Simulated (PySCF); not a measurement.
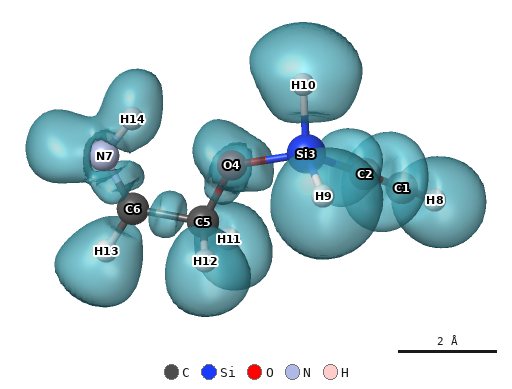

Figure 1: C$_{4}$H$_{7}$NOSi (SMILES [H]/N=C\CO[SiH2]C#C). Isosurface of the electron localisation function at 0.75 (cyan), seen at an oblique angle. Core shells and regions of very low density are left out.

Geometry: GFN2-xTB.

Computed with PBE0/pcSseg-1, SCF density, gas phase, non-relativistic in PySCF.

Input file:

```
{"job": {"kind": "nmr", "xc": "PBE0", "basis": "pcSseg-1"}, "charge": 0, "multiplicity": 1}
C      3.184886     1.022132    -0.566411
C      2.396907     0.432446     0.124422
Si     1.150494    -0.478541     1.155145
O     -0.361395    -0.189645     0.632282
C     -0.911753    -0.395141    -0.629861
C     -2.352571     0.048264    -0.651166
N     -2.990468     0.574274     0.285551
H      3.881872     1.536786    -1.164137
H      1.487475    -1.903333     1.047360
H      1.031234     0.058408     2.500737
H     -0.354508     0.172316    -1.388802
H     -0.860044    -1.456892    -0.908677
H     -2.867212    -0.117415    -1.593405
H     -2.435597     0.695867     1.134795
```

Command:

```sh
OMP_NUM_THREADS=1 python probes_run.py task.json out
```

Q: Describe the localisation domains.

A: The ELF exceeds this value in two regions between bonded C–C atoms (shared pairs), one region between bonded C–Si atoms (shared pairs), six regions around hydrogen nuclei, one region on O in which the atom's valence shell and bonds are merged and one joined region spread over several atoms (H, N), in which their bonds and any lone pairs are merged.

Values along some short contacts:
C–C (1.20 Å): the ELF peaks at about 0.85 between the atoms (a short, multiple covalent bond). C–N (1.25 Å): the ELF peaks at about 0.90 between the atoms; a short, multiple covalent bond.

The PBE0/pcSseg-1 NMR shielding run behind this (14 atoms in its input) took 49 s (wall time) on one thread of Arm Neoverse N1, with a peak memory of 0.72 GiB. The host was shared, so the time is rough.
